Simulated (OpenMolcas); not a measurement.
## P2H4: single-point calculation (part 1 of 4)

- system: P2H4
- method: CASSCF/ANO-RCC-VDZP, DKH2 (OpenMolcas 26.06)

The geometry comes from this level: PBE0-D4/def2-TZVP.

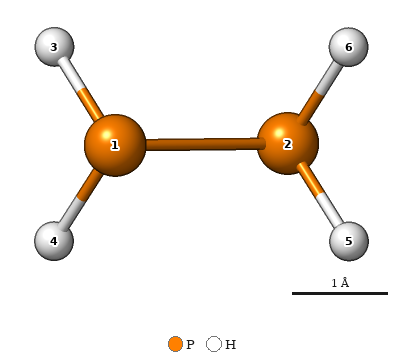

Figure 1. The input geometry (ball-and-stick view, seen on its broad side; atoms are numbered from 1 in the order of the input). Bond lengths as drawn: H–P 1.42 Å and P–P 2.23 Å.

The input
```
&GATEWAY
  COORD
  6
  angstrom
  P        0.365100      -1.048800      -0.082300
  P       -0.365200       1.049100       0.078100
  H       -0.497000      -1.521600       0.945000
  H       -0.572100      -1.392900      -1.094900
  H        0.502800       1.524600      -0.942900
  H        0.566400       1.389600       1.097000
  BASIS=ANO-RCC-MB
  GROUP=NoSym

&SEWARD

&RASSCF
  FILEORB=$CurrDir/step1.LocOrb
  ALTER=3
  1 12 16
  1 13 17
  1 18 22
  SPIN=1
  NACTEL=6 0 0
  INACTIVE=14
  RAS2=6
  ORBLISTING=Nothing
>>> COPY $Project.RunFile RUNFIL1
>>> COPY $Project.RasOrb INPORB

&GATEWAY
  COORD
  6
  angstrom
  P        0.365100      -1.048800      -0.082300
  P       -0.365200       1.049100       0.078100
  H       -0.497000      -1.521600       0.945000
  H       -0.572100      -1.392900      -1.094900
  H        0.502800       1.524600      -0.942900
  H        0.566400       1.389600       1.097000
  BASIS=ANO-RCC-VDZP
  GROUP=NoSym

&SEWARD
>>> COPY $Project.RunFile RUNFIL2

&EXPBAS

&RASSCF
  FILEORB=$Project.ExpOrb
  SPIN=1
  NACTEL=6 0 0
  INACTIVE=14
  RAS2=6
  ORBLISTING=Few
```

Run on 1 thread of AMD EPYC (Zen 3), 128 GiB of memory available, shared host.

Run as:
```bash
export MOLCAS_MEM=1860
pymolcas step2.input > step2.log
```

Log
```
--- Start Module: gateway ---

                                              &GATEWAY

                       available to each process: 1.9 GB of memory, 1 thread

++    Symmetry information:
      ---------------------

                    Character Table for C1

                             E
                    a        1  x, y, xy, Rz, z, xz, Ry, yz, Rx, I
--

++    Basis set information:
      ----------------------

      Basis set label: P.ANO-RCC...3S2P.

      Electronic valence basis set:
      ------------------
      Associated Effective Charge  15.000000 au
      Associated Actual Charge     15.000000 au
      Nuclear Model: Point charge

      Shell  nPrim  nBasis  Cartesian Spherical Contaminant
         s      17       3        X
         p      12       2        X

      Basis set label: H.ANO-RCC...1S.

      Electronic valence basis set:
      ------------------
      Associated Effective Charge   1.000000 au
      Associated Actual Charge      1.000000 au
      Nuclear Model: Point charge

      Shell  nPrim  nBasis  Cartesian Spherical Contaminant
         s       8       1        X
--

++    Molecular structure info:
      -------------------------

                    ************************************************
                    **** Cartesian Coordinates / bohr, angstrom ****
                    ************************************************

     Center  Label                x              y              z                     x              y              z
        1      P1               0.689939      -1.981945      -0.155524              0.365100      -1.048800      -0.082300
        2      P2              -0.690128       1.982512       0.147588             -0.365200       1.049100       0.078100
        3      H3              -0.939194      -2.875407       1.785791             -0.497000      -1.521600       0.945000
        4      H4              -1.081112      -2.632200      -2.069061             -0.572100      -1.392900      -1.094900
        5      H5               0.950154       2.881076      -1.781823              0.502800       1.524600      -0.942900
        6      H6               1.070341       2.625963       2.073030              0.566400       1.389600       1.097000

                    ***************************************
                    *    InterNuclear Distances / bohr    *
                    ***************************************

               1 P1            2 P2            3 H3            4 H4            5 H5            6 H6
    1 P1       0.000000
    2 P2       4.208726        0.000000
    3 H3       2.687202        5.132750        0.000000
    4 H4       2.687206        5.134390        3.865123        0.000000
    5 H5       5.134348        2.687112        7.030975        5.882581        0.000000
    6 H6       5.132638        2.687119        5.863942        7.030928        3.865154        0.000000

                    *******************************************
                    *    InterNuclear Distances / angstrom    *
                    *******************************************

               1 P1            2 P2            3 H3            4 H4            5 H5            6 H6
    1 P1       0.000000
    2 P2       2.227162        0.000000
    3 H3       1.422006        2.716134        0.000000
    4 H4       1.422008        2.717002        2.045335        0.000000
    5 H5       2.716980        1.421958        3.720632        3.112928        0.000000
    6 H6       2.716075        1.421962        3.103064        3.720607        2.045351        0.000000

                    **************************************
                    *    Valence Bond Angles / degree    *
                    **************************************
                          Atom centers                 Phi
                      3 H3       1 P1       4 H4        91.97
                      5 H5       2 P2       6 H6        91.98
--

            Nuclear Potential Energy             88.61905391 au

--- Stop Module: gateway /rc=_RC_ALL_IS_WELL_ ---

--- Start Module: seward ---

                                              &SEWARD

                       available to each process: 1.9 GB of memory, 1 thread

               SEWARD will generate:
                  Multipole Moment integrals up to order  2
                  Kinetic Energy integrals
                  Nuclear Attraction integrals (point charge)
                  One-Electron Hamiltonian integrals
                  Velocity integrals
                  Relativistic Douglas-Kroll-Hess integrals:
                    - Parametrization         : EXP
                    - DKH order of Hamiltonian: 2
                    - DKH order of Properties : 0
                         - multipole moment operators
                         - electric potential operators
                         - contact operators
                  Orbital angular momentum around ( -0.0001   0.0003  -0.0036 )
                  Velocity quadrupole around ( -0.0001   0.0003  -0.0036 )
                  Atomic mean-field integrals
                  Two-Electron Repulsion integrals

                   Integrals are discarded if absolute value <: 1.00E-14
                   Integral cutoff threshold is set to       <: 1.00E-16

            Nuclear Potential Energy             88.61905391 au

      Basis set specifications :
      Symmetry species         a
      Basis functions           22

--- Stop Module: seward /rc=_RC_ALL_IS_WELL_ ---
--- Module seward spent 1 second ---

--- Start Module: rasscf ---

                                              &RASSCF

                       available to each process: 1.9 GB of memory, 1 thread

      Header of the ONEINT file:
      --------------------------

      OrdInt status: non-squared

      Cartesian coordinates in angstrom:
      -----------------------------------------------------
      No.  Label        X            Y            Z
      -----------------------------------------------------
       1   P1         0.36510000  -1.04880000  -0.08230000
       2   P2        -0.36520000   1.04910000   0.07810000
       3   H3        -0.49700000  -1.52160000   0.94500000
       4   H4        -0.57210000  -1.39290000  -1.09490000
       5   H5         0.50280000   1.52460000  -0.94290000
       6   H6         0.56640000   1.38960000   1.09700000
      -----------------------------------------------------
      Nuclear repulsion energy =   88.61905391

++    Wave function specifications:
      -----------------------------

      Number of closed shell electrons          28
      Number of electrons in active shells       6
      Max number of holes in RAS1 space          0
      Max nr of electrons in RAS3 space          0
      Number of inactive orbitals               14
      Number of active orbitals                  6
      Number of secondary orbitals               2
      Spin quantum number                      0.0
      State symmetry                             1
--

++    Orbital specifications:
      -----------------------

      Symmetry species                           1
                                                 a
      Frozen orbitals                            0
      Inactive orbitals                         14
      Active orbitals                            6
      RAS1 orbitals                              0
      RAS2 orbitals                              6
      RAS3 orbitals                              0
      Secondary orbitals                         2
      Deleted orbitals                           0
      Number of basis functions                 22
--

++    CI expansion specifications:
      ----------------------------

      Number of CSFs                           175
      Number of spin combinations              210
      Number of determinants                   400
      Number of root(s) required                 1
      Root chosen for geometry opt.              1
      CI root used                               1

      highest root included in the CI            1
      max. size of the explicit Hamiltonian    175
--

++    Optimization specifications:
      ----------------------------

      RASSCF algorithm: Conventional
      Maximum number of macro iterations       200
      Maximum number of SX iterations          100
      Threshold for RASSCF energy            1.000E-08
      Threshold for max MO rotation          1.000E-01
      Threshold for max BLB element          1.000E-04
      Level shift parameter                  5.000E-01
      Make Quasi-Newton update
--

      The MO-coefficients are taken from the file:
      step1.LocOrb
      Title:Localised orbitals

      Total molecular charge    0.00

      Molecular orbitals exchanged:
        In symmetry  1 :  12  16
        In symmetry  1 :  13  17
        In symmetry  1 :  18  22

      ************************************************************************************************************************
      *                                            Wave function control section                                             *
      ************************************************************************************************************************

                                         RASSCF iterations: Energy and convergence statistics
                                         ----------------------------------------------------

          iter iter root      energy       change     param      element    value   shift minimum  type update hh:mm:ss
 Nr of preliminary CI iterations:   1
        1   1   14    1  -685.29726816    0.00E+00  -1.03E-01*  12  17 1 -4.71E-03*  0.00   0.00    SX    NO    0:00:00
        2   1   15    1  -685.29926191   -1.99E-03*  5.64E-02   12  18 1 -4.63E-03*  0.00   0.00    SX    NO    0:00:00
        3   1   14    1  -685.29981683   -5.55E-04*  1.35E-01*  12  18 1 -3.71E-03*  0.00   0.00    SX    NO    0:00:00
        4   1   14    1  -685.30005005   -2.33E-04*  3.08E-01*  12  18 1 -2.45E-03*  0.00   0.00    SX    NO    0:00:00
        5   1   14    1  -685.30042044   -3.70E-04*  2.16E-01*  12  18 1 -1.58E-03*  0.00   2.50    LS   YES    0:00:00
        6   1   13    1  -685.30083950   -4.19E-04*  1.80E-01*  12  18 1 -9.46E-04*  0.00   2.50    LS   YES    0:00:00
        7   1   13    1  -685.30124325   -4.04E-04*  3.91E-01*  16  22 1  8.76E-04*  0.00   2.50    QN   YES    0:00:00
        8   1   12    1  -685.30169238   -4.49E-04*  4.14E-02   16  22 1  1.49E-03*  0.00   0.88    QN   YES    0:00:00
        9   1   12    1  -685.30177922   -8.68E-05* -6.06E-02   13  20 1 -1.26E-03*  0.00   1.53    SX   YES    0:00:00
       10   1   12    1  -685.30195939   -1.80E-04* -2.59E-01*  13  15 1 -5.82E-04*  0.00   2.50    QN   YES    0:00:00
       11   1   13    1  -685.30264429   -6.85E-04* -2.49E-01*  13  19 1  1.67E-03*  0.00   2.50    QN   YES    0:00:00
       12   1   14    1  -685.30291981   -2.76E-04* -1.93E-01*  13  20 1  4.72E-03*  0.00   0.82    QN   YES    0:00:00
       13   1   14    1  -685.30252648    3.93E-04* -1.31E-01*  13  20 1  3.56E-03*  0.00  -0.50    LS   YES    0:00:00
       14   1   14    1  -685.30279070   -2.64E-04* -1.58E-01*  13  20 1  4.36E-03*  0.00   2.50    SX   YES    0:00:00
       15   1   10    1  -685.30424823   -1.46E-03* -3.24E-01*  12  20 1  3.88E-03*  0.00   2.50    QN   YES    0:00:00
       16   1   11    1  -685.30607412   -1.83E-03*  1.56E-01*  12  20 1  4.23E-03*  0.00   0.98    QN   YES    0:00:00
       17   1   11    1  -685.30503644    1.04E-03*  1.14E-01*  12  20 1  4.50E-03*  0.00  -0.50    LS   YES    0:00:00
       18   1   11    1  -685.30582616   -7.90E-04*  1.07E-01*  12  20 1  4.41E-03*  0.00   2.50    SX   YES    0:00:00
       19   1   11    1  -685.30790203   -2.08E-03*  1.02E-01*  12  20 1  3.94E-03*  0.00   2.50    LS   YES    0:00:00
       20   1   10    1  -685.30964408   -1.74E-03*  9.27E-02   13  15 1 -4.67E-03*  0.00   2.36    LS   YES    0:00:00
       21   1    9    1  -685.31061538   -9.71E-04* -3.87E-01*  13  15 1 -5.01E-03*  0.00   1.60    QN   YES    0:00:00
       22   1   14    1  -685.30565530    4.96E-03* -4.17E-01*  13  15 1 -4.39E-03*  0.00  -0.50    QN   YES    0:00:00
       23   1    9    1  -685.31091714   -5.26E-03* -1.57E-01*  13  15 1 -4.50E-03*  0.00   1.57    LS   YES    0:00:00
       24   1    8    1  -685.31193700   -1.02E-03*  1.00E-01*  13  20 1 -1.07E-02*  0.00   1.30    QN   YES    0:00:00
       25   1    9    1  -685.31092318    1.01E-03*  6.74E-02   13  20 1 -1.00E-02*  0.00  -0.24    LS   YES    0:00:00
       26   1    9    1  -685.31174658   -8.23E-04*  6.89E-02   13  20 1 -1.05E-02*  0.00   1.81    SX   YES    0:00:00
       27   1    8    1  -685.31293784   -1.19E-03* -1.30E-01*  13  20 1 -7.06E-03*  0.00   2.10    QN   YES    0:00:00
       28   1    8    1  -685.31391013   -9.72E-04*  3.18E-02   15  22 1 -2.20E-03*  0.00   1.17    QN   YES    0:00:00
       29   1    7    1  -685.31395171   -4.16E-05*  2.81E-02   14  20 1 -8.95E-04*  0.00   0.78    QN   YES    0:00:00
       30   1    7    1  -685.31396208   -1.04E-05* -1.14E-02   13  20 1  1.38E-03*  0.00   0.63    QN   YES    0:00:00
       31   1    7    1  -685.31397120   -9.12E-06*  1.60E-03   12  20 1  3.72E-04*  0.00   1.10    QN   YES    0:00:00
       32   1    6    1  -685.31397199   -7.96E-07*  1.22E-03   12  20 1  2.09E-04*  0.00   1.77    LS   YES    0:00:00
       33   1    6    1  -685.31397217   -1.81E-07* -1.28E-03   15  22 1  1.28E-04*  0.00   0.99    QN   YES    0:00:00
       34   1    6    1  -685.31397235   -1.81E-07* -5.33E-04   15  22 1  6.68E-05   0.00   1.42    LS   YES    0:00:00
       35   1    5    1  -685.31397237   -1.76E-08* -3.00E-04   14  20 1  4.58E-05   0.00   1.02    QN   YES    0:00:00
       36   1    5    1  -685.31397239   -1.30E-08*  8.03E-05   13  20 1  1.46E-05   0.00   1.13    QN   YES    0:00:00
       37   1    4    1  -685.31397239   -1.91E-09  -2.45E-05   12  20 1  5.09E-06   0.00   1.16    QN   YES    0:00:00
      Convergence after 37 iterations
       38   1    4    1  -685.31397239   -1.80E-10  -2.45E-05   15  22 1 -1.87E-06   0.00   1.16    QN   YES    0:00:00

      ************************************************************************************************************************
                                                      Wave function printout:
                       occupation of active orbitals, and spin coupling of open shells (u,d: Spin up or down)
      ************************************************************************************************************************

      Note: transformation to natural orbitals
      has been made, which may change the order of the CSFs.

      printout of CI-coefficients larger than  0.05 for root  1
      energy=    -685.313972
      conf/sym  111111     Coeff  Weight
             1  222000  -0.97502 0.95067
            18  2udud0   0.10280 0.01057
            29  202200   0.05177 0.00268
            31  202020   0.05949 0.00354
            39  ud20ud  -0.05182 0.00268
            46  022002   0.11940 0.01426

      Natural orbitals and occupation numbers for root  1
      sym 1:   1.957978   1.968009   1.973689   0.027763   0.030748   0.041814

      ************************************************************************************************************************
      *                                                    Final results                                                     *
      ************************************************************************************************************************

++    Final optimization conditions:
      ------------------------------

      Average CI energy                            -685.31397239
      RASSCF energy for state  1                   -685.31397239
      Super-CI energy                                -0.00000000
      RASSCF energy change                           -0.00000000
      Max change in MO coefficients               1.974E-05
      Max non-diagonal density matrix element    -2.454E-05
      Maximum BLB matrix element                 -1.868E-06
      (orbital pair  15,  22 in symmetry   1)
      Norm of electronic gradient            3.940E-06
--

      Final state energy(ies):
      ------------------------

::    RASSCF root number  1 Total energy:   -685.31397239
      Von Neumann Entropy (Root   1) =  0.36666

      Mulliken population analysis for root number:  1
      -----------------------------------------------

++    Molecular charges:
      ------------------

      Mulliken charges per centre
      ---------------------------

                P1      P2      H3      H4      H5      H6
      Total   15.0704 15.0704  0.9634  0.9662  0.9633  0.9662

      N-E     -0.0704 -0.0704  0.0366  0.0338  0.0367  0.0338

      Total electronic charge=   34.000000
```

The OpenMolcas run behind this (6 atoms in its input) took 16 s of wall time on one thread of AMD EPYC 7R43 (Zen 3). The machine was shared with other jobs.
